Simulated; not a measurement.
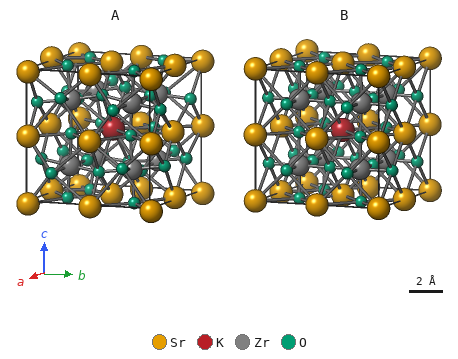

Two geometries of a defect cell of composition Sr7KZr8O24, drawn at one scale. One is the start of a relaxation, the other its converged end. Style: ball-and-stick. Shown: the cell of the calculation, slightly off an axis.

All numbers below come from an electronic-structure code, DFT, PBEsol, PAW, plane waves. Set-up: plane-wave cutoff 420 eV; k-point mesh 1 × 1 × 1; mesh shifted by (0.25, 0.25, 0.25); collinear spin; atoms relaxed in a fixed cell; force threshold 0.03 eV/Å; at most 80 steps.

Which one is relaxed?

Structure A is the relaxed one. After 9 geometry steps the energy has fallen by 2.038 eV per cell of the calculation. Largest force component: 1.2 eV/Å at the start, 0.019 eV/Å at the end. The largest moves, 0.46 Å, are those of O atoms. Largest moves by element: O 0.46 Å, Sr 0.21 Å, K 0.09 Å, Zr 0.05 Å. The lattice vectors keep their values. Near-neighbour distances that change, for instance: O–Sr 2.880 → 3.443 Å, O–Sr 2.903 → 3.441 Å, O–Sr 2.936 → 3.468 Å, O–Sr 2.893 → 3.396 Å. Among the angles between lasting bonds that change: Zr–O–Zr 179.3° → 156.3°, Zr–O–Zr 177.6° → 155.1°, Zr–O–Zr 178.2° → 155.9°.

Limits of the set-up: the periodic images lie only 8.3 Å apart, so the values are limited by the cell's size.

Run time: the PBEsol relaxation behind this (40 atoms in its input) took 7.5 s on one NVIDIA GB200 GPU, with 8 threads of Arm Neoverse V2. Launch command: `dft run in.yaml --threads 8 --pin off --max-ram 118750MiB --runs-dir r --events-out ev --progress --plain --backend cuda --devices 0, --max-vram 170GiB`. The host was shared with other jobs. The program was a development build.
